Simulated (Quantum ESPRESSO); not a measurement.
**KNi2S2: a ladder in cutoff, mesh and threshold together**

Wanted: the cheapest choice of cutoff, mesh and threshold together that holds the magnetic results of KNi2S2.

Method: LDA with U = 6 eV on Ni d (ortho-atomic projectors); plane waves with GBRV 1.5 LDA potentials, no spin-orbit coupling (settings of the first rung), in Quantum ESPRESSO 7.5.

## (1) The starting structure

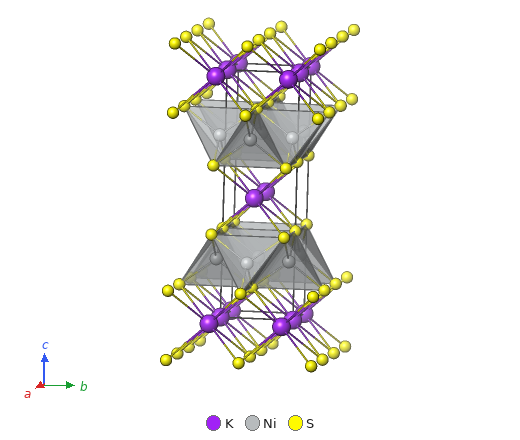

The cell as given, slightly off an axis (potassium purple, nickel light grey, sulfur yellow). 2×1×1 cells are drawn. This picture shows the conventional cell, with its axes. Some periodic images of atoms are drawn too.

The cell comes from the Crystallography Open Database.

## (2) Rung 1, start ferro ++

pw.in reads:

```
&CONTROL
  calculation = 'scf'
  prefix = 'pwscf'
  outdir = './tmp'
  pseudo_dir = './pseudo'
  disk_io = 'nowf'
/
&SYSTEM
  ibrav = 0
  celldm(1) = 8
  nat = 5
  ntyp = 3
  ecutwfc = 22
  ecutrho = 154
  nbnd = 40
  occupations = 'smearing'
  smearing = 'fd'
  degauss = 0.00367493
  nspin = 2
  starting_magnetization(1) = 0
  starting_magnetization(2) = 0.1111
  starting_magnetization(3) = 0
/
&ELECTRONS
  conv_thr = 5d-06
  electron_maxstep = 150
  mixing_beta = 0.3
/
ATOMIC_SPECIES
K      39.0983 k_lda_v1.4.uspp.F.UPF
Ni     58.6934 ni_lda_v1.4.uspp.F.UPF
S      32.0600 s_lda_v1.4.uspp.F.UPF
CELL_PARAMETERS alat
  -0.4477469836535    0.4477469836535    1.5152060283015
   0.4477469836535   -0.4477469836535    1.5152060283015
   0.4477469836535    0.4477469836535   -1.5152060283015
ATOMIC_POSITIONS crystal
K       0.0000000000    0.0000000000    0.0000000000
Ni      0.7500000000    0.2500000000    0.5000000000
Ni      0.2500000000    0.7500000000    0.5000000000
S       0.3600000000    0.3600000000    0.0000000000
S       0.6400000000    0.6400000000    0.0000000000
K_POINTS automatic
4 4 4 0 0 0
HUBBARD {ortho-atomic}
U Ni-3d 6.0000
```

Launch:

```bash
$ OMP_NUM_THREADS=1 mpirun -n 4 pw.x -nk 4 -in pw.in > pw.out
```

Output:

```text
Program PWSCF v.7.5 starts

     Message from routine setup:
     using ibrav=0 with symmetry is DISCOURAGED, use correct ibrav instead

     K-points division:     npool     =       4
     Subspace diagonalization in iterative solution of the eigenvalue problem:

     bravais-lattice index     =            0
     lattice parameter (alat)  =       8.0000  a.u.
     unit-cell volume          =     622.1097 (a.u.)^3
     number of atoms/cell      =            5
     number of atomic types    =            3
     number of electrons       =        57.00
     number of Kohn-Sham states=           40
     kinetic-energy cutoff     =      22.0000  Ry
     charge density cutoff     =     154.0000  Ry
     scf convergence threshold =      5.0E-06
     mixing beta               =       0.3000
     number of iterations used =            8  plain     mixing
     Exchange-correlation=  SLA  PZ   NOGX NOGC
                           (   1   1   0   0   0   0   0)
     Hubbard projectors: ortho-atomic
     Hubbard parameters of DFT+U (Dudarev formulation) in eV:
     U(Ni-3d) =  6.0000

     Internal variables: lda_plus_u =T, lda_plus_u_kind = 0

     Internal variables: orbital_resolved =F, hub_pot_fix =F, apply_U = F

     celldm(1)=   8.000000  celldm(2)=   0.000000  celldm(3)=   0.000000
     celldm(4)=   0.000000  celldm(5)=   0.000000  celldm(6)=   0.000000

     crystal axes: (cart. coord. in units of alat)
               a(1) = (  -0.447747   0.447747   1.515206 )
               a(2) = (   0.447747  -0.447747   1.515206 )
               a(3) = (   0.447747   0.447747  -1.515206 )

     reciprocal axes: (cart. coord. in units 2 pi/alat)
               b(1) = ( -0.000000  1.116702  0.329988 )
               b(2) = (  1.116702 -0.000000  0.329988 )
               b(3) = (  1.116702  1.116702  0.000000 )

     PseudoPot. # 1 for K  read from file:
     k_lda_v1.4.uspp.F.UPF
     Pseudo is Ultrasoft + core correction, Zval =  9.0

     PseudoPot. # 2 for Ni read from file:
     ni_lda_v1.4.uspp.F.UPF
     Pseudo is Ultrasoft + core correction, Zval = 18.0

     PseudoPot. # 3 for S  read from file:
     s_lda_v1.4.uspp.F.UPF
     Pseudo is Ultrasoft + core correction, Zval =  6.0

     atomic species   valence    mass     pseudopotential
     K                 9.00    39.09830     K ( 1.00)
     Ni               18.00    58.69340     Ni( 1.00)
     S                 6.00    32.06000     S ( 1.00)

     Starting magnetic structure
     atomic species   magnetization
     K               0.000
     Ni              0.111
     S               0.000

     16 Sym. Ops., with inversion, found

   Cartesian axes

     site n.     atom                  positions (alat units)
         1        K      tau(   1) = (   0.0000000   0.0000000   0.0000000  )
         2        Ni     tau(   2) = (  -0.0000000   0.4477470   0.7576030  )
         3        Ni     tau(   3) = (   0.4477470  -0.0000000   0.7576030  )
         4        S      tau(   4) = (  -0.0000000  -0.0000000   1.0909483  )
         5        S      tau(   5) = (   0.0000000   0.0000000   1.9394637  )

     number of k points=    13  Fermi-Dirac smearing, width (Ry)=  0.0037
                       cart. coord. in units 2pi/alat
        k(    1) = (   0.0000000   0.0000000   0.0000000), wk =   0.0156250
        k(    2) = (   0.2791755   0.2791755   0.0000000), wk =   0.0625000
        k(    3) = (  -0.5583511  -0.5583511   0.0000000), wk =   0.0312500
        k(    4) = (   0.2791755  -0.0000000   0.0824970), wk =   0.1250000
        k(    5) = (   0.5583511   0.2791755   0.0824970), wk =   0.2500000
        [... 8 further k-points ...]

     Dense  grid:    20051 G-vectors     FFT dimensions: (  54,  54,  54)

     Smooth grid:     8653 G-vectors     FFT dimensions: (  40,  40,  40)

     Check: negative core charge=   -0.000059
     Generating pointlists ...
     new r_m :   0.3144 (alat units)  2.5153 (a.u.) for type    1
     new r_m :   0.2303 (alat units)  1.8421 (a.u.) for type    2
     new r_m :   0.2303 (alat units)  1.8421 (a.u.) for type    3

     Initial potential from superposition of free atoms

     starting charge      52.4971, renormalised to      57.0000

     STARTING HUBBARD OCCUPATIONS:

     =================== HUBBARD OCCUPATIONS ===================
     ------------------------ ATOM    2 ------------------------
     Tr[ns(  2)] (up, down, total) =   5.00000  3.00000  8.00000
     Atomic magnetic moment for atom   2 =   2.00000
     [... lines left out ...]
     ------------------------ ATOM    3 ------------------------
     Tr[ns(  3)] (up, down, total) =   5.00000  3.00000  8.00000
     Atomic magnetic moment for atom   3 =   2.00000
     [... lines left out ...]
     Number of occupied Hubbard levels =   16.0000

     Atomic wfc used for Hubbard projectors are orthogonalized

     Starting wfcs are   42 randomized atomic wfcs

     Self-consistent Calculation

     iteration #  1     ecut=    22.00 Ry     beta= 0.30
     Davidson diagonalization with overlap
     ethr =  1.00E-02,  avg # of iterations =  6.6

     =================== HUBBARD OCCUPATIONS ===================
     ------------------------ ATOM    2 ------------------------
     Tr[ns(  2)] (up, down, total) =   1.61610  0.70754  2.32363
     Atomic magnetic moment for atom   2 =   0.90856
     [... lines left out ...]
     ------------------------ ATOM    3 ------------------------
     Tr[ns(  3)] (up, down, total) =   1.61610  0.70754  2.32363
     Atomic magnetic moment for atom   3 =   0.90856
     [... lines left out ...]
     Number of occupied Hubbard levels =    4.6473

     total energy              =    -760.43629420 Ry
     estimated scf accuracy    <      88.66328018 Ry

     total magnetization       =     1.66 Bohr mag/cell
     absolute magnetization    =     2.06 Bohr mag/cell

     iteration #  2     ecut=    22.00 Ry     beta= 0.30
     Davidson diagonalization with overlap
     ethr =  1.00E-02,  avg # of iterations =  4.8

     total energy              =    -782.59554475 Ry
     estimated scf accuracy    <      49.35081436 Ry

     total magnetization       =     0.28 Bohr mag/cell
     absolute magnetization    =     0.29 Bohr mag/cell

     [... further iterations left out ...]

     iteration # 43     ecut=    22.00 Ry     beta= 0.30
     Davidson diagonalization with overlap
     ethr =  5.03E-08,  avg # of iterations =  2.1

     total energy              =    -787.33310404 Ry
     estimated scf accuracy    <       0.00003582 Ry

     total magnetization       =     2.30 Bohr mag/cell
     absolute magnetization    =     2.35 Bohr mag/cell

     iteration # 44     ecut=    22.00 Ry     beta= 0.30
     Davidson diagonalization with overlap
     ethr =  5.03E-08,  avg # of iterations =  1.5

     Magnetic moment per site  (integrated on atomic sphere of radius R)
     atom   1 (R=0.314)  charge=  7.9549  magn=  0.0178
     atom   2 (R=0.230)  charge= 16.5441  magn=  0.8188
     atom   3 (R=0.230)  charge= 16.5441  magn=  0.8188
     atom   4 (R=0.230)  charge=  3.9211  magn=  0.2162
     atom   5 (R=0.230)  charge=  3.9211  magn=  0.2162

     End of self-consistent calculation

     =================== HUBBARD OCCUPATIONS ===================
     ------------------------ ATOM    2 ------------------------
     Tr[ns(  2)] (up, down, total) =   4.83548  4.03850  8.87398
     Atomic magnetic moment for atom   2 =   0.79698
     [... lines left out ...]
     ------------------------ ATOM    3 ------------------------
     Tr[ns(  3)] (up, down, total) =   4.83548  4.03850  8.87398
     Atomic magnetic moment for atom   3 =   0.79698
     [... lines left out ...]
     Number of occupied Hubbard levels =   17.7480

     [... lines left out ...]
     the Fermi energy is     7.8884 ev

!    total energy              =    -787.33312429 Ry
     estimated scf accuracy    <       0.00000027 Ry
     smearing contrib. (-TS)   =      -0.00222032 Ry
     internal energy E=F+TS    =    -787.33090397 Ry

     The total energy is F=E-TS. E is the sum of the following terms:
     one-electron contribution =    -735.03512688 Ry
     hartree contribution      =     387.79866168 Ry
     xc contribution           =     -94.99587988 Ry
     ewald contribution        =    -345.49353850 Ry
     Hubbard energy            =       0.39497961 Ry

     total magnetization       =     2.30 Bohr mag/cell
     absolute magnetization    =     2.36 Bohr mag/cell

     convergence has been achieved in  44 iterations

=------------------------------------------------------------------------------=
   JOB DONE.
=------------------------------------------------------------------------------=
```

Elapsed: 77 s, on 4 MPI ranks of AMD EPYC 7R13 (Zen 3), shared host; peak memory 0.41 GiB.

Spin moment in the atom's sphere by atom:

```csv
atom,spin moment in the atom's sphere (μB)
K1,0.018
Ni2,0.819
Ni3,0.819
S4,0.216
S5,0.216
```

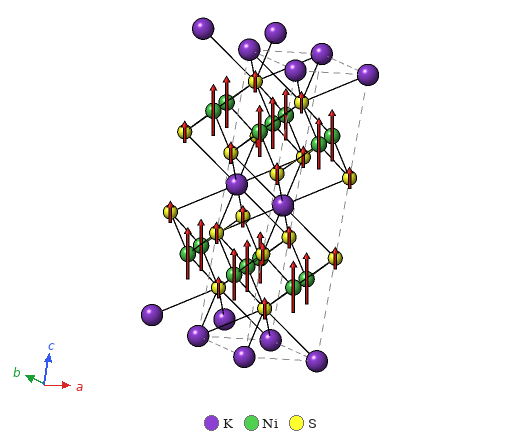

Spin moment in the atom's sphere as arrows, the longest 0.819 μB. Up and down stand for the sign. Arrows give size and sign along the axis of quantisation, drawn up and down the page. Each arrow also spans its atom, so small moments look longer than they are. 1×2×1 conventional cells are drawn. Some periodic images of atoms are drawn too.

Numbers from this step:

* magnetization: 2.303 μB
* final state: ferromagnetic

## (3) Rung 1, start antiferro +-

pw.in, as its differences from that of step 2:

```diff
@@ -11,6 +11,6 @@
   nat = 5
-  ntyp = 3
+  ntyp = 4
   ecutwfc = 22
   ecutrho = 154
-  nbnd = 40
+  nbnd = 38
   occupations = 'smearing'
@@ -21,3 +21,4 @@
   starting_magnetization(2) = 0.1111
-  starting_magnetization(3) = 0
+  starting_magnetization(3) = -0.1111
+  starting_magnetization(4) = 0
 /
@@ -30,3 +31,4 @@
 K      39.0983 k_lda_v1.4.uspp.F.UPF
-Ni     58.6934 ni_lda_v1.4.uspp.F.UPF
+Ni1    58.6934 ni_lda_v1.4.uspp.F.UPF
+Ni2    58.6934 ni_lda_v1.4.uspp.F.UPF
 S      32.0600 s_lda_v1.4.uspp.F.UPF
@@ -38,4 +40,4 @@
 K       0.0000000000    0.0000000000    0.0000000000
-Ni      0.7500000000    0.2500000000    0.5000000000
-Ni      0.2500000000    0.7500000000    0.5000000000
+Ni1     0.7500000000    0.2500000000    0.5000000000
+Ni2     0.2500000000    0.7500000000    0.5000000000
 S       0.3600000000    0.3600000000    0.0000000000
@@ -45,2 +47,3 @@
 HUBBARD {ortho-atomic}
-U Ni-3d 6.0000
+U Ni1-3d 6.0000
+U Ni2-3d 6.0000
```

Output:

```text
     [... lines left out ...]
Program PWSCF v.7.5 starts
     [... lines left out ...]
     number of atoms/cell      =            5
     [... lines left out ...]
     number of electrons       =        57.00
     number of Kohn-Sham states=           38
     kinetic-energy cutoff     =      22.0000  Ry
     charge density cutoff     =     154.0000  Ry
     scf convergence threshold =      5.0E-06
     [... lines left out ...]
      8 Sym. Ops. (no inversion) found
     [... lines left out ...]
     number of k points=    13  Fermi-Dirac smearing, width (Ry)=  0.0037
     [... lines left out ...]
     iteration # 17     ecut=    22.00 Ry     beta= 0.30
     [... lines left out ...]
     Magnetic moment per site  (integrated on atomic sphere of radius R)
     atom   1 (R=0.314)  charge=  7.9559  magn= -0.0000
     atom   2 (R=0.230)  charge= 16.4869  magn=  0.9913
     atom   3 (R=0.230)  charge= 16.4876  magn= -0.9927
     atom   4 (R=0.230)  charge=  3.9622  magn= -0.0000
     atom   5 (R=0.230)  charge=  3.9622  magn= -0.0000
     [... lines left out ...]
     Tr[ns(  2)] (up, down, total) =   4.86222  3.87534  8.73756
     [... lines left out ...]
     Tr[ns(  3)] (up, down, total) =   3.87468  4.86281  8.73749
     [... lines left out ...]
     the Fermi energy is     8.0814 ev
!    total energy              =    -787.34959922 Ry
     estimated scf accuracy    <       0.00000427 Ry
     smearing contrib. (-TS)   =      -0.00211415 Ry
     [... lines left out ...]
     total magnetization       =    -0.00 Bohr mag/cell
     absolute magnetization    =     2.19 Bohr mag/cell
     convergence has been achieved in  17 iterations
```

Wall time 34 s (4 MPI ranks); peak memory 0.42 GiB.

Spin moment in the atom's sphere by atom:

```csv
atom,spin moment in the atom's sphere (μB)
K1,0.000
Ni2,0.991
Ni3,-0.993
S4,0.000
S5,0.000
```

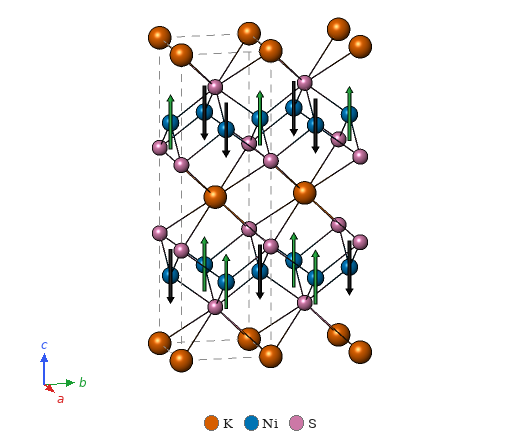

Spin moment in the atom's sphere as arrows, the longest 0.993 μB. Up and down stand for the sign. Arrows give size and sign along the axis of quantisation, drawn up and down the page. The two directions have two colours. 1×2×1 conventional cells are drawn. Some periodic images of atoms are drawn too.

Numbers from this step:

* magnetization: 0 μB
* final state: antiferromagnetic

## (4) Rung 2, start ferro ++

pw.in reads:

```
&CONTROL
  calculation = 'scf'
  prefix = 'pwscf'
  outdir = './tmp'
  pseudo_dir = './pseudo'
  disk_io = 'nowf'
/
&SYSTEM
  ibrav = 0
  celldm(1) = 8
  nat = 5
  ntyp = 3
  ecutwfc = 30
  ecutrho = 210
  nbnd = 40
  occupations = 'smearing'
  smearing = 'fd'
  degauss = 0.00367493
  nspin = 2
  starting_magnetization(1) = 0
  starting_magnetization(2) = 0.1111
  starting_magnetization(3) = 0
/
&ELECTRONS
  conv_thr = 5d-07
  electron_maxstep = 150
  mixing_beta = 0.3
/
ATOMIC_SPECIES
K      39.0983 k_lda_v1.4.uspp.F.UPF
Ni     58.6934 ni_lda_v1.4.uspp.F.UPF
S      32.0600 s_lda_v1.4.uspp.F.UPF
CELL_PARAMETERS alat
  -0.4477469836535    0.4477469836535    1.5152060283015
   0.4477469836535   -0.4477469836535    1.5152060283015
   0.4477469836535    0.4477469836535   -1.5152060283015
ATOMIC_POSITIONS crystal
K       0.0000000000    0.0000000000    0.0000000000
Ni      0.7500000000    0.2500000000    0.5000000000
Ni      0.2500000000    0.7500000000    0.5000000000
S       0.3600000000    0.3600000000    0.0000000000
S       0.6400000000    0.6400000000    0.0000000000
K_POINTS automatic
6 6 6 0 0 0
HUBBARD {ortho-atomic}
U Ni-3d 6.0000
```

Output:

```text
     [... lines left out ...]
Program PWSCF v.7.5 starts
     [... lines left out ...]
     number of atoms/cell      =            5
     [... lines left out ...]
     number of electrons       =        57.00
     number of Kohn-Sham states=           40
     kinetic-energy cutoff     =      30.0000  Ry
     charge density cutoff     =     210.0000  Ry
     scf convergence threshold =      5.0E-07
     [... lines left out ...]
     16 Sym. Ops., with inversion, found
     [... lines left out ...]
     number of k points=    30  Fermi-Dirac smearing, width (Ry)=  0.0037
     [... lines left out ...]
     iteration # 22     ecut=    30.00 Ry     beta= 0.30
     [... lines left out ...]
     Magnetic moment per site  (integrated on atomic sphere of radius R)
     atom   1 (R=0.314)  charge=  7.9574  magn=  0.0198
     atom   2 (R=0.230)  charge= 16.4152  magn=  1.0794
     atom   3 (R=0.230)  charge= 16.4152  magn=  1.0794
     atom   4 (R=0.230)  charge=  3.9486  magn=  0.2777
     atom   5 (R=0.230)  charge=  3.9486  magn=  0.2777
     [... lines left out ...]
     Tr[ns(  2)] (up, down, total) =   4.88558  3.82499  8.71056
     [... lines left out ...]
     Tr[ns(  3)] (up, down, total) =   4.88558  3.82499  8.71056
     [... lines left out ...]
     the Fermi energy is     8.1759 ev
!    total energy              =    -790.96844068 Ry
     estimated scf accuracy    <       0.00000021 Ry
     smearing contrib. (-TS)   =      -0.00255215 Ry
     [... lines left out ...]
     total magnetization       =     2.98 Bohr mag/cell
     absolute magnetization    =     3.08 Bohr mag/cell
     convergence has been achieved in  22 iterations
```

Wall time 2.4 min (4 MPI ranks); peak memory 0.56 GiB.

This step gave:

```yaml
magnetization: 2.983 μB
final_state: ferromagnetic
largest_moment: 1.079 μB
```

## (5) Rung 2, start antiferro +-

pw.in, as its differences from that of step 4:

```diff
@@ -11,6 +11,6 @@
   nat = 5
-  ntyp = 3
+  ntyp = 4
   ecutwfc = 30
   ecutrho = 210
-  nbnd = 40
+  nbnd = 38
   occupations = 'smearing'
@@ -21,3 +21,4 @@
   starting_magnetization(2) = 0.1111
-  starting_magnetization(3) = 0
+  starting_magnetization(3) = -0.1111
+  starting_magnetization(4) = 0
 /
@@ -30,3 +31,4 @@
 K      39.0983 k_lda_v1.4.uspp.F.UPF
-Ni     58.6934 ni_lda_v1.4.uspp.F.UPF
+Ni1    58.6934 ni_lda_v1.4.uspp.F.UPF
+Ni2    58.6934 ni_lda_v1.4.uspp.F.UPF
 S      32.0600 s_lda_v1.4.uspp.F.UPF
@@ -38,4 +40,4 @@
 K       0.0000000000    0.0000000000    0.0000000000
-Ni      0.7500000000    0.2500000000    0.5000000000
-Ni      0.2500000000    0.7500000000    0.5000000000
+Ni1     0.7500000000    0.2500000000    0.5000000000
+Ni2     0.2500000000    0.7500000000    0.5000000000
 S       0.3600000000    0.3600000000    0.0000000000
@@ -45,2 +47,3 @@
 HUBBARD {ortho-atomic}
-U Ni-3d 6.0000
+U Ni1-3d 6.0000
+U Ni2-3d 6.0000
```

Output:

```text
     [... lines left out ...]
Program PWSCF v.7.5 starts
     [... lines left out ...]
     number of atoms/cell      =            5
     [... lines left out ...]
     number of electrons       =        57.00
     number of Kohn-Sham states=           38
     kinetic-energy cutoff     =      30.0000  Ry
     charge density cutoff     =     210.0000  Ry
     scf convergence threshold =      5.0E-07
     [... lines left out ...]
      8 Sym. Ops. (no inversion) found
     [... lines left out ...]
     number of k points=    30  Fermi-Dirac smearing, width (Ry)=  0.0037
     [... lines left out ...]
     iteration # 20     ecut=    30.00 Ry     beta= 0.30
     [... lines left out ...]
     Magnetic moment per site  (integrated on atomic sphere of radius R)
     atom   1 (R=0.314)  charge=  7.9595  magn= -0.0000
     atom   2 (R=0.230)  charge= 16.3773  magn=  1.1100
     atom   3 (R=0.230)  charge= 16.3772  magn= -1.1107
     atom   4 (R=0.230)  charge=  3.9755  magn=  0.0000
     atom   5 (R=0.230)  charge=  3.9755  magn=  0.0000
     [... lines left out ...]
     Tr[ns(  2)] (up, down, total) =   4.86642  3.75124  8.61765
     [... lines left out ...]
     Tr[ns(  3)] (up, down, total) =   3.75071  4.86656  8.61727
     [... lines left out ...]
     the Fermi energy is     8.5238 ev
!    total energy              =    -790.99295428 Ry
     estimated scf accuracy    <       0.00000025 Ry
     smearing contrib. (-TS)   =      -0.00135171 Ry
     [... lines left out ...]
     total magnetization       =    -0.00 Bohr mag/cell
     absolute magnetization    =     2.41 Bohr mag/cell
     convergence has been achieved in  20 iterations
```

Elapsed: 2 min, on 4 MPI ranks; peak memory 0.57 GiB; 8 min of CPU time.

Numbers from this step:

```
magnetization  : 0 μB
final state    : antiferromagnetic
largest moment : 1.111 μB
```

[end of part 1 of 2]

[Logs and program files are shortened in this print: banners, set-up blocks, solver, clock and traceback lines can be left out without a mark of their own.]

[Logs are printed without paths, hosts, clocks, repeated set-up lines and the standing remarks that a program may print on its own settings, such as how far it seeks lower states.]

[Hosts, paths, dates, database ids (printed as entryN), source tags and the programs' standing remarks are cut or masked in the printed files.]

[Where a cell is said to come from a database of computed structures, the database is the Materials Project.]
